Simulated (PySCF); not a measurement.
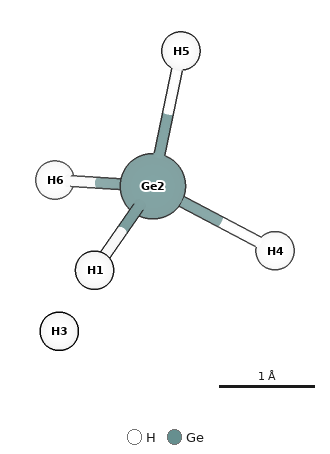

Fig. 1: The input geometry (ball-and-stick view, seen at an oblique angle; atoms are numbered from 1 in the order of the input). Sticks mark near contacts. Bond lengths as drawn: Ge–H 1.53 to 1.61 Å.

**GeH₅: geometry relaxation**

GeH₅, multiplicity 2, computed with UKS PBE0-D4/def2-TZVP, density fitting (PySCF 2.14.0).

The geometry is a transition state displaced along its imaginary mode. The reaction was set up to form H1–H3 and to break H1–Ge2 (atoms counted from 1 in the order of the input); sticks are drawn by distance alone.

The input:
```python
import json, numpy as np
from pyscf import gto, scf, dft, mp, cc
EV, BOHR = 27.211386245988, 0.529177210903
mol = gto.M(atom="""
H 0.015721 -1.086036 -0.289309
Ge -0.001489 0.463695 0.138768
H -0.013283 -2.162110 -0.639429
H -1.344287 1.054688 -0.291174
H 1.174101 1.182955 -0.578552
H 0.169237 0.546809 1.659596
""", basis="def2-tzvp", charge=0, spin=1, max_memory=7225, verbose=0)
def mean_field(mol, dm=None):
    mf = dft.UKS(mol, xc="pbe0").density_fit()
    mf.conv_tol = 1e-9; mf.grids.level = 4
    mf.kernel(dm0=dm)
    if not mf.converged: mf = mf.newton().run(mf.mo_coeff, mf.mo_occ)
    if dm is None:
        mo = mf.stability()[0]; mf.kernel(dm0=mf.make_rdm1(mo, mf.mo_occ))
    assert mf.converged
    return mf
def d4(mol):
    from pyscf.dispersion.dftd4 import DFTD4Dispersion
    real = gto.M(atom=[(mol.atom_pure_symbol(i), mol.atom_coord(i)) for i in range(6)], unit='B', charge=mol.charge, spin=None, basis='def2-svp', verbose=0)
    r = DFTD4Dispersion(real, xc="pbe0", atm=True).get_dispersion(grad=True); return r["energy"], r["gradient"]
def energy_and_gradient(mol, dm=None):
    mf = mean_field(mol, dm); e, g = d4(mol)
    return mf, (mf.e_tot + e) * EV, (mf.nuc_grad_method().kernel()[:6] + g) * EV / BOHR
out = {}
# rational-function steps on a BFGS-updated Hessian; the first Hessian (eV/A^2) comes from GFN2-xTB
H = np.load("h0.npy"); x = mol.atom_coords(unit="A").ravel(); dm = old = None; trust = 0.2; steps = []
for it in range(90):
    mol.set_geom_(x.reshape(-1, 3), unit="A"); mf, e, g = energy_and_gradient(mol, dm); g = g.ravel(); dm = mf.make_rdm1()
    print(f"relax step {it + 1}: E = {e:.6f} eV, largest force component {abs(g).max():.4f} eV/A", flush=True); steps.append([e, x.reshape(-1, 3).tolist(), (-g).reshape(-1, 3).tolist()])
    if abs(g).max() < 0.008: out['converged'] = True; break
    if old is not None:
        s, z = x - old[0], g - old[1]
        if s @ z > 1e-8: H = H + np.outer(z, z) / (s @ z) - np.outer(H @ s, H @ s) / (s @ H @ s)
        trust = max(0.03, trust / 2) if e > old[2] + 1e-4 else min(0.35, trust * 1.3)
    w, V = np.linalg.eigh(H); w = np.maximum(abs(w), 0.08); f = V.T @ g; M = np.diag(np.append(w, 0.0)); M[-1, :-1] = M[:-1, -1] = f
    dx = V @ (-f / (w - np.linalg.eigvalsh(M)[0])); big = np.linalg.norm(dx.reshape(-1, 3), axis=1).max(); dx *= min(1, trust / big)
    old = (x, g, e); x = x + dx
out.update(energy=e, forces=steps[-1][2], positions=steps[-1][1], steps=steps)
out['s2'] = mf.spin_square()[0]; out['nelec'] = mol.nelec
print(f"Total energy {out['energy']:.6f} eV, <S^2> {out['s2']:.4f}")
json.dump(out, open("out.json", "w"), default=float)
```

Run on 4 threads of Oxide Virtual Turin-like, 27 GiB of memory available, shared host.

Command:
```bash
OMP_NUM_THREADS=4 python run.py
```

What the program printed:
```
relax step 1: E = -56589.387064 eV, largest force component 1.0379 eV/A
relax step 2: E = -56589.651219 eV, largest force component 1.3335 eV/A
relax step 3: E = -56588.710248 eV, largest force component 12.8818 eV/A
relax step 4: E = -56589.852421 eV, largest force component 0.7537 eV/A
relax step 5: E = -56589.929775 eV, largest force component 0.7463 eV/A
relax step 6: E = -56590.056641 eV, largest force component 0.2119 eV/A
relax step 7: E = -56590.111388 eV, largest force component 0.5780 eV/A
relax step 8: E = -56589.982946 eV, largest force component 2.3727 eV/A
relax step 9: E = -56590.134153 eV, largest force component 0.4024 eV/A
relax step 10: E = -56590.128796 eV, largest force component 0.4311 eV/A
relax step 11: E = -56590.147071 eV, largest force component 0.1656 eV/A
relax step 12: E = -56590.149166 eV, largest force component 0.0752 eV/A
relax step 13: E = -56590.150505 eV, largest force component 0.0978 eV/A
relax step 14: E = -56590.151288 eV, largest force component 0.0789 eV/A
relax step 15: E = -56590.151323 eV, largest force component 0.0446 eV/A
relax step 16: E = -56590.151439 eV, largest force component 0.0228 eV/A
relax step 17: E = -56590.151463 eV, largest force component 0.0183 eV/A
relax step 18: E = -56590.151539 eV, largest force component 0.0081 eV/A
relax step 19: E = -56590.151679 eV, largest force component 0.0205 eV/A
relax step 20: E = -56590.151835 eV, largest force component 0.0531 eV/A
relax step 21: E = -56590.151968 eV, largest force component 0.0674 eV/A
relax step 22: E = -56590.152100 eV, largest force component 0.0465 eV/A
relax step 23: E = -56590.152203 eV, largest force component 0.0157 eV/A
relax step 24: E = -56590.152256 eV, largest force component 0.0177 eV/A
relax step 25: E = -56590.152287 eV, largest force component 0.0071 eV/A
```

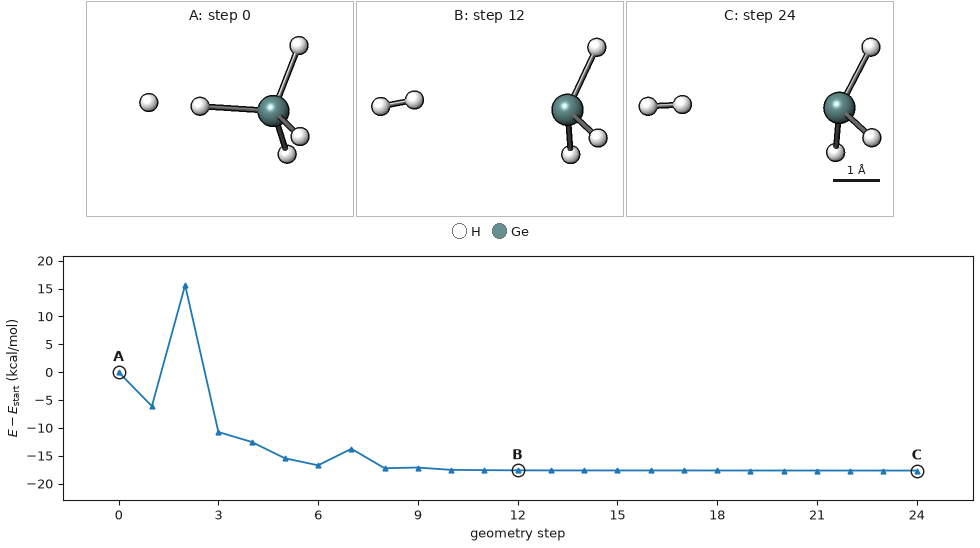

Fig. 2: Frames of the relaxation (ball-and-stick view, seen at a tilt) above the curves, on which the letters mark them (the first geometry is step 0 here and step 1 in the log).

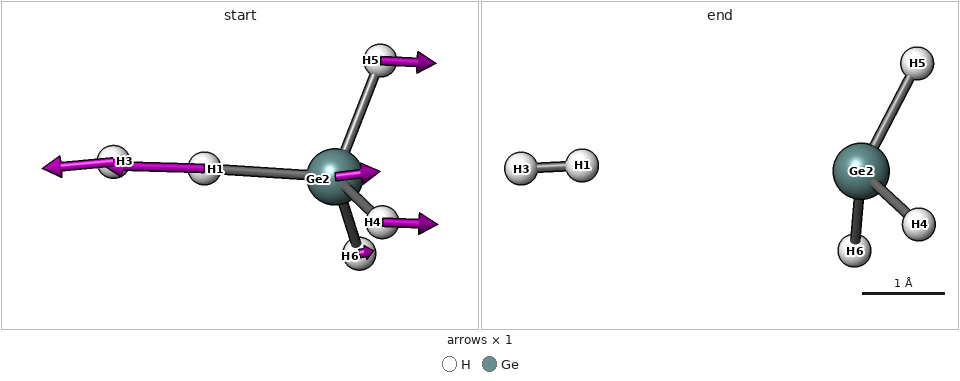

Fig. 3: Before (left) and after (right) the relaxation, at one scale (ball-and-stick view, seen at a tilt). The pink arrows give the displacements, at true length. H1 moves most after the best rigid fit: 1.26 Å. Largest moves by element: H 1.26 Å, Ge 0.57 Å. Among the contacts that change: H1–Ge2 1.608 → 3.424 Å, H1–H3 1.132 → 0.747 Å, Ge2–H5 1.554 → 1.539 Å, Ge2–H4 1.529 → 1.539 Å. New bonds form: H1–H3 (1.13 → 0.75 Å). Bonds break: H1–Ge2 (1.61 → 3.42 Å). Over 24 geometry steps the energy falls by 17.6 kcal/mol. The largest force component goes from 1 to 0.0071 eV/Å. (Atoms are counted from 1 in the order of the input.)

```
Total energy -56590.152287 eV, <S^2> 0.7521
```

Trajectory as extended XYZ (Å, eV, eV/Å), 17 of the 25 frames kept, from step=1 to step=25:
```
6
Properties=species:S:1:pos:R:3:forces:R:3 step=1 energy=-56589.38706
H     0.0157   -1.0860   -0.2893   -0.0122  -1.0379  -0.3380
Ge   -0.0015    0.4637    0.1388    0.3205   0.7280   0.0530
H    -0.0133   -2.1621   -0.6394    0.0180   0.2881   0.1107
H    -1.3443    1.0547   -0.2912   -0.0917   0.0845  -0.0243
H     1.1741    1.1830   -0.5786   -0.2344  -0.1051   0.1386
H     0.1692    0.5468    1.6596   -0.0001   0.0423   0.0600
6
Properties=species:S:1:pos:R:3:forces:R:3 step=3 energy=-56588.71025
H    -0.0040   -1.5202   -0.4399   -0.1414  11.6751   3.1312
Ge    0.0046    0.4612    0.1358    0.1106   2.1066   0.5214
H     0.0023   -2.0653   -0.5865    0.1363 -12.8818  -3.4784
H    -1.3387    1.1756   -0.2544    0.2410  -0.2974   0.0125
H     1.1670    1.2941   -0.5415   -0.3238  -0.3957   0.1399
H     0.1688    0.6547    1.6865   -0.0227  -0.2069  -0.3266
6
Properties=species:S:1:pos:R:3:forces:R:3 step=4 energy=-56589.85242
H    -0.0056   -1.3940   -0.4087    0.0245  -0.7537  -0.1841
Ge    0.0079    0.5281    0.1483   -0.1600   0.6861   0.2914
H     0.0074   -2.1721   -0.6069   -0.0182   0.0700  -0.0014
H    -1.3377    1.1524   -0.2641   -0.0326  -0.0217  -0.0315
H     1.1569    1.2609   -0.5438    0.1724   0.0678  -0.1190
H     0.1711    0.6247    1.6751    0.0139  -0.0485   0.0446
6
Properties=species:S:1:pos:R:3:forces:R:3 step=5 energy=-56589.92977
H    -0.0059   -1.4482   -0.4256    0.0103  -0.7463  -0.1664
Ge    0.0070    0.5928    0.1615    0.0070   0.3959   0.1168
H    -0.0037   -2.2206   -0.6035   -0.0092   0.2246   0.0299
H    -1.3532    1.1706   -0.2702    0.0340   0.0429   0.0241
H     1.1797    1.2880   -0.5551   -0.0376   0.0355   0.0382
H     0.1761    0.6173    1.6927   -0.0044   0.0474  -0.0425
6
Properties=species:S:1:pos:R:3:forces:R:3 step=7 energy=-56590.11139
H    -0.0044   -1.8442   -0.5412   -0.0080   0.4372   0.0638
Ge    0.0052    0.7855    0.1822   -0.1143  -0.0077   0.1565
H     0.0122   -2.5738   -0.6437    0.0088  -0.5780  -0.0949
H    -1.3570    1.3837   -0.2077    0.0087   0.0325  -0.0122
H     1.1692    1.5033   -0.5041    0.0927   0.0961  -0.0464
H     0.1748    0.7456    1.7145    0.0121   0.0200  -0.0668
6
Properties=species:S:1:pos:R:3:forces:R:3 step=9 energy=-56590.13415
H    -0.0071   -2.0456   -0.5880    0.0129  -0.2272   0.0128
Ge   -0.0124    0.8590    0.1572    0.1703   0.4024  -0.1265
H     0.0295   -2.7989   -0.5702   -0.0115   0.1732  -0.0191
H    -1.3534    1.5448   -0.1935    0.0622  -0.0840   0.0026
H     1.1715    1.6453   -0.4895   -0.2329  -0.2059   0.1065
H     0.1718    0.7955    1.6840   -0.0009  -0.0585   0.0237
6
Properties=species:S:1:pos:R:3:forces:R:3 step=10 energy=-56590.12880
H    -0.0083   -2.0469   -0.5424    0.0005   0.0236   0.0090
Ge   -0.0007    0.9181    0.1559   -0.2216  -0.4311   0.1375
H     0.0110   -2.7936   -0.5166    0.0001  -0.0721  -0.0131
H    -1.3532    1.5083   -0.2227   -0.1784   0.1377  -0.0217
H     1.1496    1.5947   -0.5435    0.3936   0.2918  -0.2171
H     0.2016    0.8195    1.6692    0.0058   0.0503   0.1055
6
Properties=species:S:1:pos:R:3:forces:R:3 step=11 energy=-56590.14707
H    -0.0221   -2.1312   -0.5732   -0.0037   0.1344   0.0044
Ge   -0.0064    0.9282    0.1632   -0.0082   0.0053  -0.0242
H     0.0045   -2.8743   -0.5500    0.0044  -0.1656  -0.0065
H    -1.3556    1.5848   -0.1807    0.0155   0.0044   0.0172
H     1.1607    1.6402   -0.5423   -0.0001   0.0112   0.0040
H     0.2189    0.8524    1.6829   -0.0078   0.0101   0.0051
6
Properties=species:S:1:pos:R:3:forces:R:3 step=13 energy=-56590.15050
H    -0.0210   -2.2701   -0.6146   -0.0052  -0.0593   0.0133
Ge    0.0126    0.9913    0.1625   -0.0053   0.0605   0.0830
H    -0.0609   -3.0162   -0.5627    0.0046   0.0517  -0.0116
H    -1.3389    1.6623   -0.1539    0.0302  -0.0266   0.0027
H     1.1731    1.7411   -0.5197   -0.0149  -0.0208   0.0104
H     0.2351    0.8917    1.6883   -0.0093  -0.0056  -0.0978
6
Properties=species:S:1:pos:R:3:forces:R:3 step=15 energy=-56590.15132
H    -0.0149   -2.3276   -0.6075   -0.0046  -0.0446   0.0128
Ge    0.0126    1.0243    0.1643    0.0026  -0.0053  -0.0241
H    -0.0569   -3.0726   -0.5481    0.0040   0.0428  -0.0104
H    -1.3392    1.6754   -0.1732   -0.0119   0.0074  -0.0067
H     1.1756    1.7632   -0.5203    0.0018   0.0036   0.0004
H     0.2228    0.9369    1.6844    0.0081  -0.0038   0.0280
6
Properties=species:S:1:pos:R:3:forces:R:3 step=16 energy=-56590.15144
H    -0.0162   -2.3326   -0.6127   -0.0006   0.0214   0.0073
Ge    0.0087    1.0270    0.1651   -0.0024  -0.0017   0.0058
H    -0.0453   -3.0765   -0.5561    0.0003  -0.0228  -0.0049
H    -1.3420    1.6853   -0.1667   -0.0001   0.0008  -0.0001
H     1.1726    1.7679   -0.5162    0.0022   0.0025   0.0014
H     0.2222    0.9283    1.6863    0.0007  -0.0002  -0.0095
6
Properties=species:S:1:pos:R:3:forces:R:3 step=17 energy=-56590.15146
H    -0.0167   -2.3364   -0.6133   -0.0008   0.0173   0.0075
Ge    0.0084    1.0290    0.1646   -0.0015   0.0012   0.0038
H    -0.0452   -3.0805   -0.5569    0.0004  -0.0183  -0.0051
H    -1.3416    1.6892   -0.1670    0.0024  -0.0007   0.0012
H     1.1736    1.7711   -0.5132    0.0008   0.0017  -0.0001
H     0.2214    0.9268    1.6855   -0.0014  -0.0011  -0.0074
6
Properties=species:S:1:pos:R:3:forces:R:3 step=19 energy=-56590.15168
H    -0.0169   -2.3421   -0.6057   -0.0009  -0.0203   0.0086
Ge    0.0048    1.0347    0.1547    0.0040   0.0135  -0.0097
H    -0.0292   -3.0884   -0.5615    0.0008   0.0205  -0.0063
H    -1.3439    1.7036   -0.1672    0.0106  -0.0051   0.0042
H     1.1746    1.7964   -0.4944   -0.0092  -0.0044  -0.0003
H     0.2109    0.8927    1.6729   -0.0053  -0.0041   0.0036
6
Properties=species:S:1:pos:R:3:forces:R:3 step=21 energy=-56590.15197
H    -0.0223   -2.3382   -0.5736    0.0023  -0.0667   0.0061
Ge    0.0011    1.0389    0.1354   -0.0037   0.0016  -0.0070
H    -0.0070   -3.0869   -0.5579   -0.0020   0.0674  -0.0044
H    -1.3487    1.7165   -0.1604    0.0043  -0.0011   0.0013
H     1.1681    1.8213   -0.4923   -0.0007   0.0008  -0.0002
H     0.2091    0.8452    1.6475   -0.0001  -0.0020   0.0042
6
Properties=species:S:1:pos:R:3:forces:R:3 step=22 energy=-56590.15210
H    -0.0269   -2.3382   -0.5573    0.0023  -0.0456   0.0035
Ge    0.0022    1.0413    0.1271   -0.0023  -0.0085   0.0042
H    -0.0076   -3.0865   -0.5560   -0.0020   0.0465  -0.0020
H    -1.3471    1.7235   -0.1571   -0.0052   0.0039  -0.0022
H     1.1681    1.8294   -0.4947    0.0039   0.0030   0.0016
H     0.2114    0.8279    1.6368    0.0032   0.0007  -0.0051
6
Properties=species:S:1:pos:R:3:forces:R:3 step=23 energy=-56590.15220
H    -0.0330   -2.3350   -0.5408    0.0018  -0.0150   0.0018
Ge    0.0034    1.0406    0.1195   -0.0099  -0.0069   0.0029
H    -0.0116   -3.0822   -0.5538   -0.0014   0.0157  -0.0007
H    -1.3442    1.7305   -0.1551   -0.0023   0.0018  -0.0021
H     1.1704    1.8303   -0.4974    0.0078   0.0050  -0.0008
H     0.2151    0.8131    1.6266    0.0040  -0.0006  -0.0011
6
Properties=species:S:1:pos:R:3:forces:R:3 step=25 energy=-56590.15229
H    -0.0395   -2.3281   -0.5167    0.0013   0.0071   0.0005
Ge    0.0044    1.0386    0.1079    0.0066   0.0023  -0.0038
H    -0.0176   -3.0740   -0.5511   -0.0008  -0.0070   0.0001
H    -1.3399    1.7385   -0.1570   -0.0035   0.0020  -0.0007
H     1.1760    1.8337   -0.4954   -0.0033  -0.0020   0.0006
H     0.2165    0.7881    1.6111   -0.0002  -0.0025   0.0033
```

Results in brief:

```json
{"quantity": "outcome", "value": "converged"}
{"quantity": "total energy", "value": "−56590.1523 eV"}
{"quantity": "⟨S²⟩", "value": "0.752"}
{"quantity": "largest force (length of the vector) at the end", "value": "0.008 eV/Å"}
{"quantity": "wall time", "value": "1.9 min (CPU time 7.1 min)"}
{"quantity": "peak memory", "value": "0.81 GiB"}
```
